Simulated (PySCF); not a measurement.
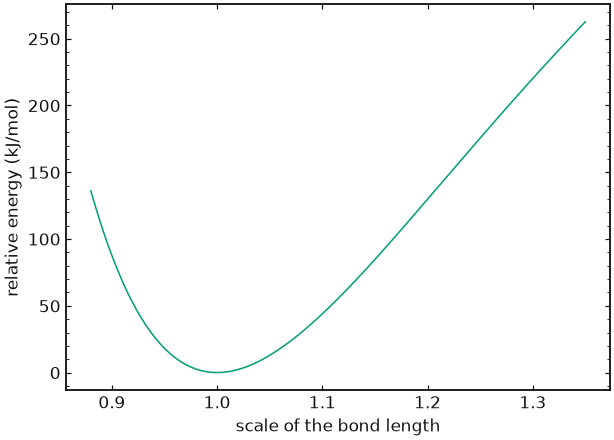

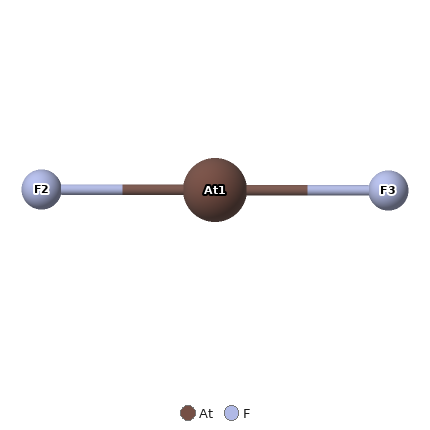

Rigid scan of AtF₂⁻, singlet, from a minimum of the shape that electron-pair counting expects: all bonds to atom 1 scaled (atom 1 is the central atom). PBE0/def2-TZVPD (ECP) in PySCF 2.14.0, restricted determinant, no spin-orbit coupling; energies counted from the minimum. Splines pass through the computed points.

Question: What does it cost to go to either end of the scan?

Answer: 136.1 kJ/mol at 0.88 and 262.7 kJ/mol at 1.35.

Question: Give the values at the computed points.

Answer: In kJ/mol:
| scale of the bond length | PBE0 |
| --- | --- |
| 0.88 | 136.1 |
| 0.92 | 52.0 |
| 0.96 | 11.2 |
| 1.00 | 0.0 |
| 1.04 | 8.6 |
| 1.08 | 30.0 |
| 1.14 | 76.1 |
| 1.22 | 148.2 |
| 1.35 | 262.7 |

Known limits of this run: spin-orbit coupling is left out, and with At it can shift these values.

Time and hardware: one of the runs behind this, made with PySCF (3 atoms in its input), took 14 s of wall time on 4 threads (processor not recorded).
